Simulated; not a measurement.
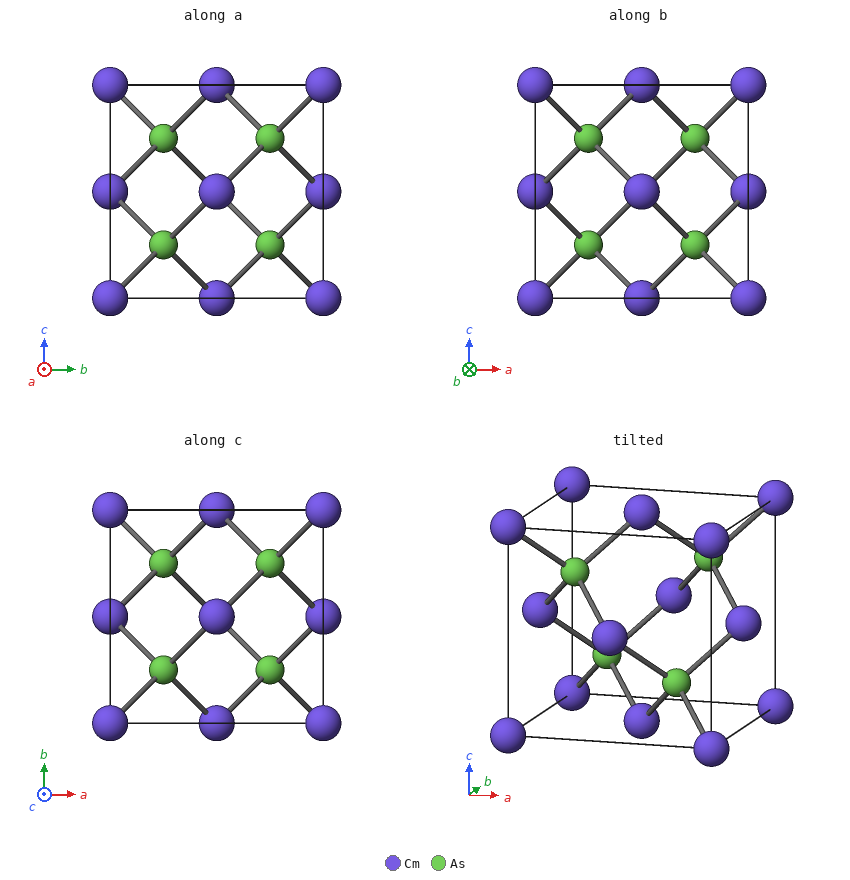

Ball-and-stick model, viewed along the a axis, along the b axis, along the c axis and slightly off an axis. The conventional unit cell is drawn as a box.

Lattice parameters: a = 6.6222 Å, b = 6.6222 Å, c = 6.6222 Å, α = 90.000°, β = 90.000°, γ = 90.000°.

**Reconstruct the structure as a CIF with its space group and independent sites.**

```cif
data_structure
_symmetry_space_group_name_H-M 'F -4 3 m'
_symmetry_Int_Tables_number 216
_cell_length_a 6.6222
_cell_length_b 6.6222
_cell_length_c 6.6222
_cell_angle_alpha 90.000
_cell_angle_beta 90.000
_cell_angle_gamma 90.000
_cell_volume 290.41
loop_
_atom_site_label
_atom_site_type_symbol
_atom_site_symmetry_multiplicity
_atom_site_Wyckoff_symbol
_atom_site_fract_x
_atom_site_fract_y
_atom_site_fract_z
_atom_site_occupancy
Cm1 Cm 4 a 0.0000 0.0000 0.0000 1
As1 As 4 d 0.2500 0.2500 0.7500 1
```

The structure comes from a structure type filled with these elements by a generator (whether the compound takes this form wasn't checked). Earlier steps of the study may have refined or changed the cell and positions. The program was used for an electronic-structure calculation on it.

Timing: the PBE+U single point with spin-orbit coupling behind this (2 atoms in its input) took 1.9 min on 4 threads of AMD EPYC 7R43 (Zen 3), with a peak memory of 1.6 GiB. Launch command: `dft run input.yaml --threads 4 --pin off --max-ram 10240MiB --backend cpu --events-out ev --progress --plain --runs-dir out`. The host was shared, so the time is rough. The program was a development build.
